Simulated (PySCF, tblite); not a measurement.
# C8H4F3N: changes of charge, part 2 of 2

tblite 0.8.0 and PySCF 2.14.0. Atoms count from 0. Earlier steps stand in the parts before.

### Step 9. Relaxing the molecule at PBE0-D3(BJ)/ma-def2-SVP

This step treats C₈H₄F₃N− (doublet), labelled `[N-]=[C]c1ccccc1C(F)(F)F` (the label fixes atoms and charge, not where charge and spin sit).

The job: settings as JSON, then the geometry in Å.

```
{"job": {"xc": "PBE0", "basis": "ma-def2-SVP", "d3": "d3bj", "grid": 1, "kind": "geom"}, "charge": -1, "multiplicity": 2}
N      1.153281     3.187464     0.664456
C      0.623962     2.168296     0.452392
C     -0.058863     1.000472     0.210575
C     -1.479142     0.986534     0.222763
C     -2.191177    -0.148682    -0.011180
C     -1.525720    -1.377767    -0.283938
C     -0.147892    -1.404941    -0.305433
C      0.606123    -0.266768    -0.070318
C      2.071549    -0.308339    -0.088691
F      2.673804     0.016069     1.097976
F      2.587210    -1.529058    -0.391548
F      2.662679     0.532739    -0.988878
H     -1.985917     1.922698     0.428973
H     -3.274783    -0.130269     0.004804
H     -2.098587    -2.274986    -0.470447
H      0.365070    -2.336789    -0.513672
```

The program printed:

```text
step   0  E = -660.40249692  max force = 0.019929
step   1  E = -660.40490836  max force = 0.008213
step   2  E = -660.40497406  max force = 0.004304
step   3  E = -660.40502514  max force = 0.003714
step   4  E = -660.40508195  max force = 0.000951
step   5  E = -660.40509093  max force = 0.000326
optimisation converged
```

Wall time 4.7 min (1 thread of Intel Xeon Platinum 8488C, shared host); peak memory 1.6 GiB.

Along the way:

```tsv
step	energy from step 0 (eV)	largest force component (eV/Å)
0	0.0000	1.0248
1	-0.0656	0.4223
2	-0.0674	0.2213
3	-0.0688	0.1910
4	-0.0703	0.0489
5	-0.0706	0.0168
```

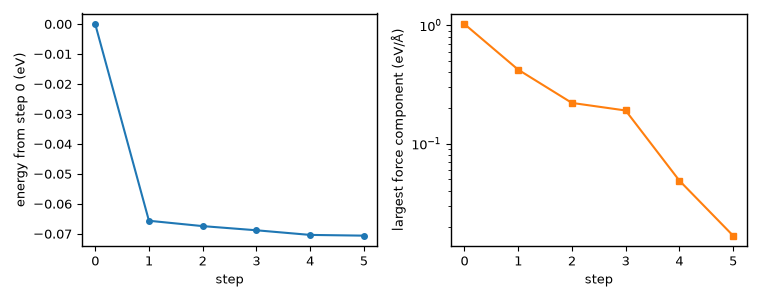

Energy and force, step by step.

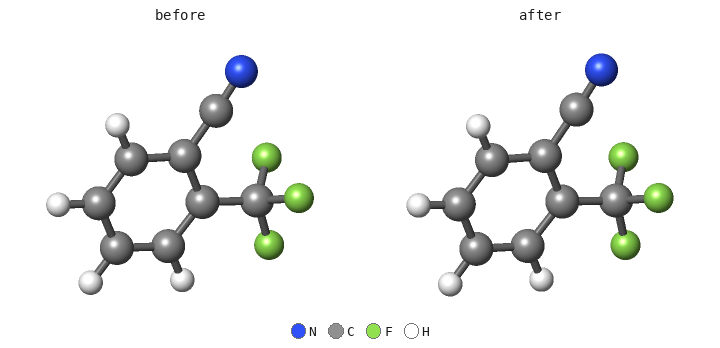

The geometry before (left) and after (right).

Close pairs (by a distance rule), those that changed most:

```tsv
bond	before (Å)	after (Å)	change (Å)
C1–C2	1.374	1.401	+0.026
C5–C6	1.378	1.393	+0.015
C3–C4	1.360	1.374	+0.013
C2–C3	1.420	1.432	+0.012
C5–H14	1.081	1.092	+0.011
C4–H13	1.084	1.094	+0.010
C6–C7	1.385	1.395	+0.009
C3–H12	1.084	1.094	+0.009
```

The final coordinates are the input of the step that follows.

```tsv
at the end point	value
rotational constants (GHz, main isotopes)	1.270, 0.923, 0.589
⟨S²⟩	0.764
```

### Step 10. Single point (C₈H₄F₃N): wB97X-D3(BJ)/ma-def2-SVP

Geometry: PBE0-D3(BJ)/ma-def2-SVP, that of another charge or spin state.

The job: settings as JSON, then the geometry in Å.

```
{"job": {"kind": "sp", "xc": "wB97X", "basis": "ma-def2-SVP", "d3": "d3bj", "grid": 2}, "charge": 0, "multiplicity": 1}
N      1.151246     3.240274     0.705401
C      0.631437     2.208250     0.486455
C     -0.040350     1.005420     0.233597
C     -1.471453     0.984130     0.283664
C     -2.198406    -0.157844     0.050797
C     -1.536143    -1.389499    -0.255316
C     -0.144564    -1.398536    -0.315032
C      0.623628    -0.256865    -0.087020
C      2.095005    -0.323084    -0.167067
F      2.723840    -0.005138     0.997083
F      2.551869    -1.552984    -0.499009
F      2.631223     0.525787    -1.082765
H     -1.986175     1.920534     0.516915
H     -3.290844    -0.119568     0.100272
H     -2.104092    -2.303767    -0.440490
H      0.375061    -2.330667    -0.550589
```

The program printed:

```text
coarse grid: 15488 points
cycle   1  E = -660.8889914690  dE =  2.478e+00  |g| = 1.072e+00  |ddm| = 1.018e+01
cycle   2  E = -660.7942158266  dE =  9.478e-02  |g| = 1.373e+00  |ddm| = 5.486e+00
cycle   3  E = -661.1341773923  dE = -3.400e-01  |g| = 1.655e-01  |ddm| = 3.123e+00
cycle   4  E = -661.1387733118  dE = -4.596e-03  |g| = 8.890e-02  |ddm| = 5.985e-01
cycle   5  E = -661.1404113066  dE = -1.638e-03  |g| = 1.787e-02  |ddm| = 1.996e-01
cycle   6  E = -661.1404811096  dE = -6.980e-05  |g| = 4.123e-03  |ddm| = 7.477e-02
cycle   7  E = -661.1404862522  dE = -5.143e-06  |g| = 1.672e-03  |ddm| = 2.060e-02
final grid: 156960 points
cycle   8  E = -661.2276624830  dE = -3.196e-05  |g| = 4.511e-03  |ddm| = 2.126e-01
cycle   9  E = -661.2276637609  dE = -1.278e-06  |g| = 3.859e-03  |ddm| = 2.311e-02
cycle  10  E = -661.2276661280  dE = -2.367e-06  |g| = 4.004e-04  |ddm| = 1.365e-02
cycle  11  E = -661.2276661622  dE = -3.425e-08  |g| = 1.936e-04  |ddm| = 1.608e-03
cycle  12  E = -661.2276661717  dE = -9.516e-09  |g| = 1.041e-04  |ddm| = 9.105e-04
cycle  13  E = -661.2276661746  dE = -2.833e-09  |g| = 2.737e-05  |ddm| = 2.823e-04
converged SCF energy = -661.2276661746
```

It took 25 s on 1 thread of Intel Xeon Platinum 8488C, shared host; peak memory 1.2 GiB.

### Step 11. Single point (C₈H₄F₃N− (doublet), [N-]=[C]c1ccccc1C(F)(F)F): wB97X-D3(BJ)/ma-def2-SVP

Geometry: PBE0-D3(BJ)/ma-def2-SVP.

Settings changed since step 10:

```diff
@@ -1,2 +1,2 @@
-{"job": {"kind": "sp", "xc": "wB97X", "basis": "ma-def2-SVP", "d3": "d3bj", "grid": 2}, "charge": 0, "multiplicity": 1}
+{"job": {"kind": "sp", "xc": "wB97X", "basis": "ma-def2-SVP", "d3": "d3bj", "grid": 2}, "charge": -1, "multiplicity": 2}
 N      1.151246     3.240274     0.705401
```

The program printed:

```text
final grid: 156960 points
cycle   1  E = -661.2518222942  dE = -1.513e-02  |g| = 1.562e-01  |ddm| = 1.303e+00
cycle   2  E = -661.2507758488  dE =  1.046e-03  |g| = 1.747e-01  |ddm| = 9.129e-01
cycle   3  E = -661.2645634522  dE = -1.379e-02  |g| = 3.517e-02  |ddm| = 3.811e-01
cycle   4  E = -661.2651519206  dE = -5.885e-04  |g| = 8.142e-03  |ddm| = 8.281e-02
cycle   5  E = -661.2652707218  dE = -1.188e-04  |g| = 4.907e-03  |ddm| = 5.316e-02
cycle   6  E = -661.2653275752  dE = -5.685e-05  |g| = 2.090e-03  |ddm| = 3.784e-02
cycle   7  E = -661.2653369769  dE = -9.402e-06  |g| = 1.193e-03  |ddm| = 1.176e-02
cycle   8  E = -661.2653406577  dE = -3.681e-06  |g| = 4.905e-04  |ddm| = 7.810e-03
cycle   9  E = -661.2653416634  dE = -1.006e-06  |g| = 2.462e-04  |ddm| = 4.652e-03
cycle  10  E = -661.2653418727  dE = -2.093e-07  |g| = 1.470e-04  |ddm| = 1.861e-03
cycle  11  E = -661.2653419373  dE = -6.462e-08  |g| = 6.803e-05  |ddm| = 1.417e-03
cycle  12  E = -661.2653419472  dE = -9.847e-09  |g| = 2.417e-05  |ddm| = 6.468e-04
converged SCF energy = -661.2653419472
```

It took 60 s on 1 thread of Intel Xeon Platinum 8488C, shared host; peak memory 1.5 GiB.

### Step 12. Single point (C8H4F3N): wB97X-D3(BJ)/ma-def2-SVP in dichloromethane

Geometry: PBE0-D3(BJ)/ma-def2-SVP.

The job: settings as JSON, then the geometry in Å.

```
{"job": {"kind": "sp", "xc": "wB97X", "basis": "ma-def2-SVP", "d3": "d3bj", "grid": 2, "solvent": "dichloromethane"}, "charge": 0, "multiplicity": 1}
N      1.172478     3.187465     0.671426
C      0.642749     2.179277     0.459678
C     -0.063659     0.958409     0.203622
C     -1.464255     0.985690     0.225830
C     -2.191932    -0.175625    -0.015597
C     -1.528112    -1.370204    -0.281502
C     -0.134065    -1.406382    -0.306842
C      0.604068    -0.252118    -0.066444
C      2.114261    -0.300487    -0.086819
F      2.626800     0.025254     1.104399
F      2.561271    -1.521568    -0.394580
F      2.618528     0.548804    -0.986311
H     -1.971797     1.928680     0.435160
H     -3.283171    -0.144212     0.004961
H     -2.095164    -2.283891    -0.471026
H      0.388794    -2.340307    -0.515298
```

The program printed:

```text
final grid: 156960 points
cycle   1  E = -661.2470216995  dE = -1.312e-03  |g| = 4.189e-02  |ddm| = 9.741e-01
cycle   2  E = -661.2469347340  dE =  8.697e-05  |g| = 4.971e-02  |ddm| = 2.481e-01
cycle   3  E = -661.2474590912  dE = -5.244e-04  |g| = 6.637e-03  |ddm| = 7.795e-02
cycle   4  E = -661.2474765313  dE = -1.744e-05  |g| = 3.355e-03  |ddm| = 4.972e-02
cycle   5  E = -661.2474808774  dE = -4.346e-06  |g| = 5.129e-04  |ddm| = 1.924e-02
cycle   6  E = -661.2474811149  dE = -2.375e-07  |g| = 2.873e-04  |ddm| = 3.633e-03
cycle   7  E = -661.2474811747  dE = -5.975e-08  |g| = 1.417e-04  |ddm| = 2.648e-03
cycle   8  E = -661.2474811900  dE = -1.527e-08  |g| = 4.125e-05  |ddm| = 8.661e-04
cycle   9  E = -661.2474811919  dE = -1.967e-09  |g| = 1.604e-05  |ddm| = 2.936e-04
converged SCF energy = -661.2474811919
```

Wall time 30 s (1 thread of Intel Xeon Platinum 8488C, shared host); peak memory 1.5 GiB.

### Step 13. Single point (C₈H₄F₃N− (doublet), [N-]=[C]c1ccccc1C(F)(F)F): wB97X-D3(BJ)/ma-def2-SVP in dichloromethane

Geometry: PBE0-D3(BJ)/ma-def2-SVP.

The job: settings as JSON, then the geometry in Å.

```
{"job": {"kind": "sp", "xc": "wB97X", "basis": "ma-def2-SVP", "d3": "d3bj", "grid": 2, "solvent": "dichloromethane"}, "charge": -1, "multiplicity": 2}
N      1.151246     3.240274     0.705401
C      0.631437     2.208250     0.486455
C     -0.040350     1.005420     0.233597
C     -1.471453     0.984130     0.283664
C     -2.198406    -0.157844     0.050797
C     -1.536143    -1.389499    -0.255316
C     -0.144564    -1.398536    -0.315032
C      0.623628    -0.256865    -0.087020
C      2.095005    -0.323084    -0.167067
F      2.723840    -0.005138     0.997083
F      2.551869    -1.552984    -0.499009
F      2.631223     0.525787    -1.082765
H     -1.986175     1.920534     0.516915
H     -3.290844    -0.119568     0.100272
H     -2.104092    -2.303767    -0.440490
H      0.375061    -2.330667    -0.550589
```

The program printed:

```text
final grid: 156960 points
cycle   1  E = -661.3346509924  dE = -1.802e-03  |g| = 2.238e-02  |ddm| = 8.676e-01
cycle   2  E = -661.3348754090  dE = -2.244e-04  |g| = 1.972e-02  |ddm| = 2.623e-01
cycle   3  E = -661.3350662329  dE = -1.908e-04  |g| = 6.135e-03  |ddm| = 5.906e-02
cycle   4  E = -661.3351150588  dE = -4.883e-05  |g| = 3.124e-03  |ddm| = 5.044e-02
cycle   5  E = -661.3351391500  dE = -2.409e-05  |g| = 1.658e-03  |ddm| = 2.949e-02
cycle   6  E = -661.3351480620  dE = -8.912e-06  |g| = 1.020e-03  |ddm| = 1.105e-02
cycle   7  E = -661.3351541815  dE = -6.120e-06  |g| = 5.680e-04  |ddm| = 1.538e-02
cycle   8  E = -661.3351556131  dE = -1.432e-06  |g| = 3.730e-04  |ddm| = 4.090e-03
cycle   9  E = -661.3351567259  dE = -1.113e-06  |g| = 2.188e-04  |ddm| = 5.082e-03
cycle  10  E = -661.3351571349  dE = -4.090e-07  |g| = 1.271e-04  |ddm| = 3.136e-03
cycle  11  E = -661.3351572495  dE = -1.146e-07  |g| = 8.384e-05  |ddm| = 1.444e-03
cycle  12  E = -661.3351572993  dE = -4.976e-08  |g| = 4.745e-05  |ddm| = 1.129e-03
cycle  13  E = -661.3351573126  dE = -1.331e-08  |g| = 3.505e-05  |ddm| = 4.977e-04
cycle  14  E = -661.3351573189  dE = -6.311e-09  |g| = 2.097e-05  |ddm| = 3.305e-04
converged SCF energy = -661.3351573189
```

It took 65 s on 1 thread of Intel Xeon Platinum 8488C, shared host; peak memory 1.5 GiB.

### Step 14. Changes of charge: wB97X-D3(BJ)/ma-def2-SVP

This step combines the energies above: geometries from PBE0-D3(BJ)/ma-def2-SVP, zero-point and thermal terms from GFN2-xTB.

The job: settings as JSON, then the geometry in Å.

```
{"job": {"kind": "rx", "dirs": [-1], "geom": {"xc": "PBE0", "basis": "ma-def2-SVP", "d3": "d3bj", "grid": 1}, "level": {"xc": "wB97X", "basis": "ma-def2-SVP", "d3": "d3bj", "solvents": ["dichloromethane"]}}, "charge": 0, "multiplicity": 1}
N      1.172478     3.187465     0.671426
C      0.642749     2.179277     0.459678
C     -0.063659     0.958409     0.203622
C     -1.464255     0.985690     0.225830
C     -2.191932    -0.175625    -0.015597
C     -1.528112    -1.370204    -0.281502
C     -0.134065    -1.406382    -0.306842
C      0.604068    -0.252118    -0.066444
C      2.114261    -0.300487    -0.086819
F      2.626800     0.025254     1.104399
F      2.561271    -1.521568    -0.394580
F      2.618528     0.548804    -0.986311
H     -1.971797     1.928680     0.435160
H     -3.283171    -0.144212     0.004961
H     -2.095164    -2.283891    -0.471026
H      0.388794    -2.340307    -0.515298
```

Output (the driver's rows laid out field by field):

```text
ionisation and electron attachment, wB97X-D3(BJ)/ma-def2-SVP // PBE0-D3(BJ)/ma-def2-SVP

row 1
  change                  reduction
  charge                  -1
  multiplicity            2
  vertical_ev             0.5213
  vertical_s2             0.77
  formula                 C8H4F3N
  smiles                  [N-]=[C]c1ccccc1C(F)(F)F
  kept                    yes
  pieces                  1
  point_group             C1
  adiabatic_electronic_ev 0.7715
  adiabatic_ev            0.874
  free_energy_ev          0.9005
  s2                      0.773
  bonds_moved             2 7 1.409 1.462; 4 5 1.392 1.432; 7 8 1.511 1.475; 1 2 1.434 1.401
  spin_on                 5 C 0.294; 2 C 0.285; 7 C 0.24; 0 N 0.214
  charge_moved            0 N -0.19; 5 C -0.151; 2 C -0.139; 7 C -0.117
  vertical_back_ev        1.0252
  relaxation_parent_ev    0.2538
  relaxation_ion_ev       0.2502
  reorganisation_ev       0.504
  solution                solvent dichloromethane, absolute_potential_v 2.5148, solvation_parent_kj -27.54, solvation_ion_kj -183.3
```

Wall time 14 min (1 thread of Intel Xeon Platinum 8488C, shared host); peak memory 1.5 GiB.

Energy taken up on oxidation, or given off on reduction (eV; adiabatic with zero-point energy):

```tsv
change	product	vertical	adiabatic	free energy	reorganisation	⟨S²⟩
reduction (multiplicity 2)	[N-]=[C]c1ccccc1C(F)(F)F	0.52	0.87	0.90	0.50	0.77
```

On reduction to multiplicity 2 charge changes most on N0 (-0.19 e), C5 (-0.15 e), C2 (-0.14 e); the spin sits on C5 (0.29), C2 (0.28), C7 (0.24); the bond C2–C7 goes from 1.409 to 1.462 Å; the absolute potential is 2.51 V in dichloromethane.

### Step 15. Summary of results

This closing draws on all 2 parts.

| quantity | value |
| --- | --- |
| strongest single infrared mode (GFN2-xTB) | 1046 cm⁻¹, 319 km/mol |
| zero-point energy (GFN2-xTB) | 62.5 kcal/mol |
| rotational constants (main isotopes) | 1.31, 0.94, 0.60 GHz |
| surface potential, least and greatest | -1.72 V and 1.52 V |
| electron affinity (wB97X-D3(BJ)/ma-def2-SVP) | vertical 0.52 eV, adiabatic 0.87 eV |

**Reading.** All 42 modes are real, so the xTB geometry is a minimum. The strongest single mode, at 1046 cm⁻¹, moves mainly C8. GFN2-xTB is a fitted tight-binding method: band positions and strengths are rough. Its intensities can rank the bands wrongly. Over 9 steps the energy fell by 0.056 eV; of the close pairs, C1–C2 changed most, 1.417 to 1.434 Å (PBE0/ma-def2-SVP). No frequency check was run at this level, so the end point may be a saddle. At wB97X-D3(BJ)/ma-def2-SVP, relaxation with the zero-point term after reduction moves the energy given off from 0.52 eV (vertical) to 0.87 eV (adiabatic, with zero-point energy).
